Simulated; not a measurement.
## Electronic structure of AsH$_{5}$Si···H$_{2}$O in real space

Input

```
crystal:
  periodic: [false, false, false]
  atoms:
    - {symbol: Si, position_ang: [0.273888, 0.595848, -1.002961]}
    - {symbol: O, position_ang: [-1.388624, -0.084342, 1.591584]}
    - {symbol: H, position_ang: [-1.184555, 0.809119, -1.193051]}
    - {symbol: H, position_ang: [0.771619, 1.554732, 0.018001]}
    - {symbol: H, position_ang: [0.935626, 0.912483, -2.299213]}
    - {symbol: H, position_ang: [-1.120349, 0.646348, 2.153917]}
    - {symbol: As, position_ang: [0.711311, -1.670548, -0.488448]}
    - {symbol: H, position_ang: [-2.249315, 0.165156, 1.246553]}
    - {symbol: H, position_ang: [2.152221, -1.557782, -0.973500]}
    - {symbol: H, position_ang: [1.098076, -1.371114, 0.947118]}
basis:
  gaussian: {orbitals: def2-TZVPP}
hamiltonian: {xc: pbe0, dispersion: d4}
output: {orbitals: {seedname: orbitals}}
```

Run with:

```sh
dft run in.yaml --threads 4 --pin off --events-out ev --progress --plain --max-ram 9574MiB
```

The product side of a reaction path; geometry: PBE0-D4/def2-TZVP.

All numbers below come from an electronic-structure code, RKS PBE0-D4/def2-TZVPP.

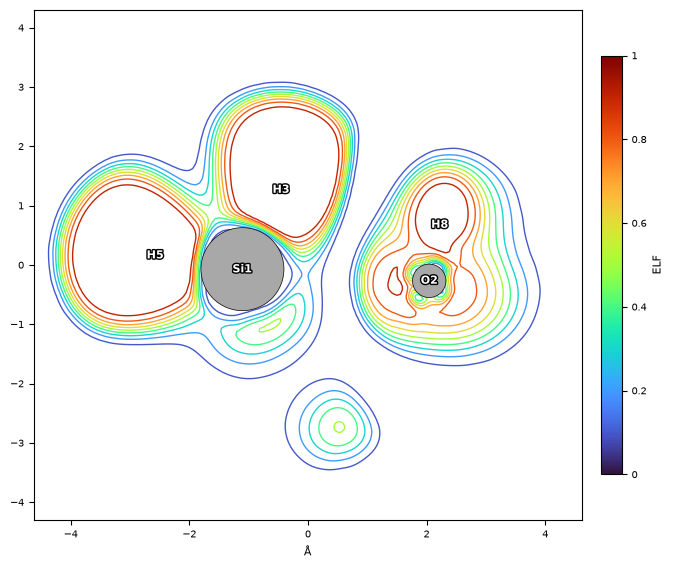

Figure 1. ELF on the plane of atoms H3, Si1 and H5. Grey discs cover the atomic cores.

> What does the map show?

- The plane passes through Si, O and H nuclei.
- Si1···O2 (3.16 Å): the ELF dips to about 0.05 between them.
- O–H (0.96 Å): the ELF climbs to about 1 towards the hydrogen, as it does in any bond to H; a covalent bond by its length.
- Si–H (1.49 Å): the ELF climbs to about 1 towards the hydrogen.

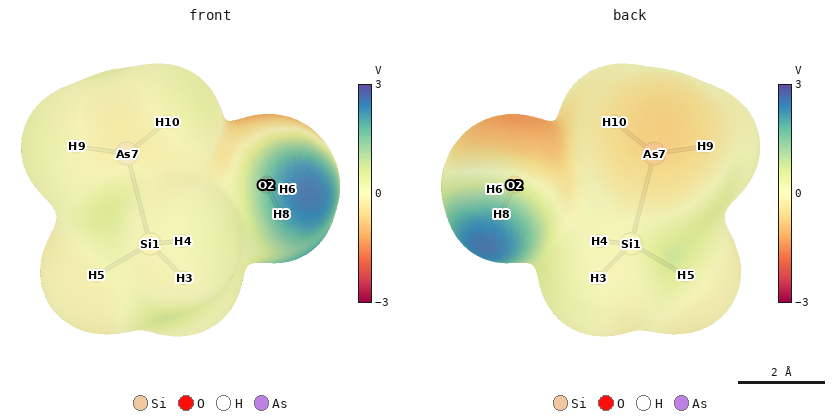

Figure 2. The electrostatic potential painted on the density surface at 0.002 e/bohr³, seen from the front and from behind; red is negative and blue positive.

> Which sites attract a positive test charge, and which a negative one?

A positive charge is drawn to the negative regions and a negative charge to the positive ones. The most negative region (about −1.3 V, or −30 kcal/mol for a unit charge) lies over O2, the most positive (about +2.6 V, or +60 kcal/mol for a unit charge) over H6 and H8. O2 is a likely acceptor of a hydrogen bond.

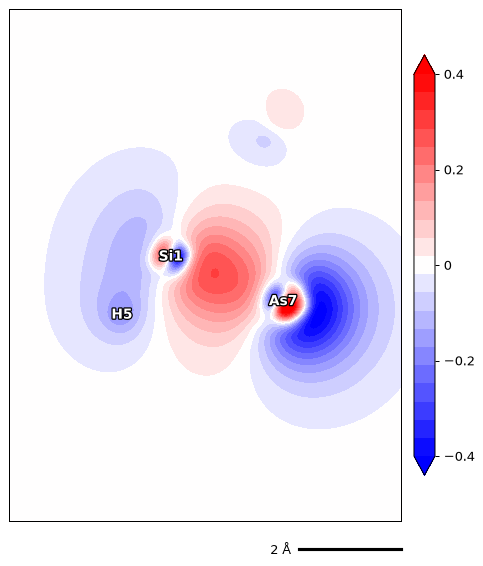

Figure 3. The HOMO on the plane of atoms H5, Si1 and As7 (values in Å⁻³ᐟ²; the overall sign is arbitrary).

> What is the character of this orbital?

It lies mainly on As7 (about 70 %) and Si1 (about 15 %); largely a lone pair of As7. Its energy is −7.19 eV.

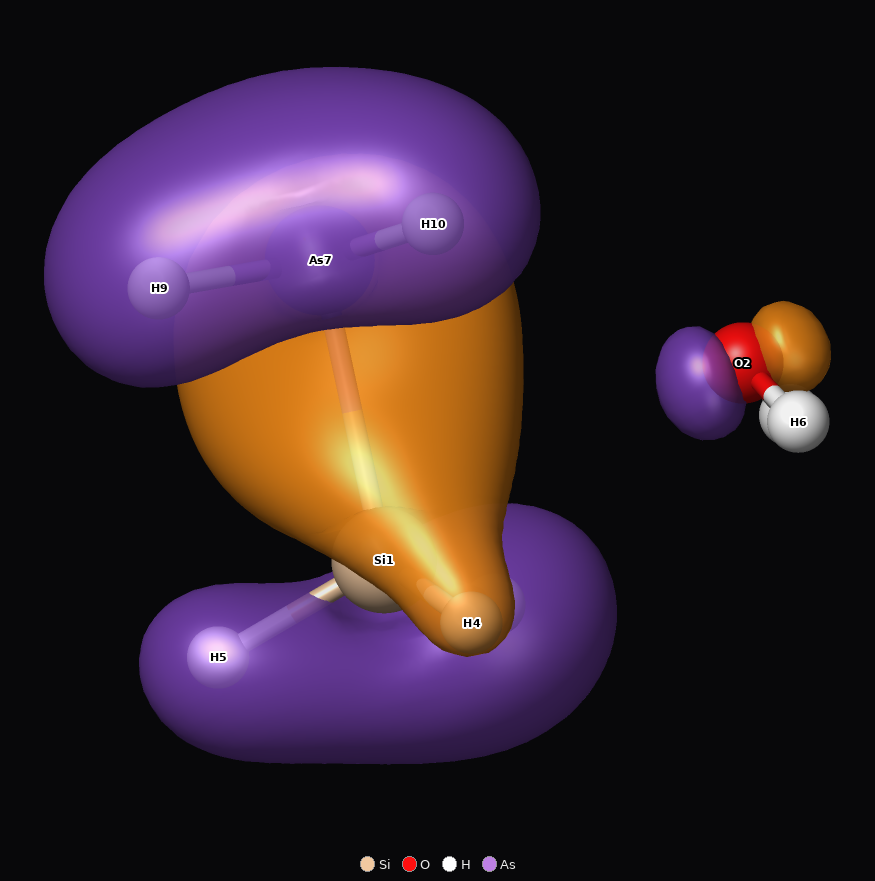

Figure 4. The HOMO−1 at ±0.08 Å⁻³ᐟ² (orange and purple are the two phases), seen at a tilt.

> Describe this orbital and give its energy.

It lies mainly on As7 (about 45 %), Si1 (about 25 %), H3 (about 10 %), H10 (about 10 %) and H9 (about 10 %). Its energy is −8.67 eV.

The PBE0-D4/def2-TZVPP run behind this (10 atoms in its input) took 2.1 s of wall time on 4 threads of Arm Neoverse V2. The host was shared with other jobs. The program was a development build.
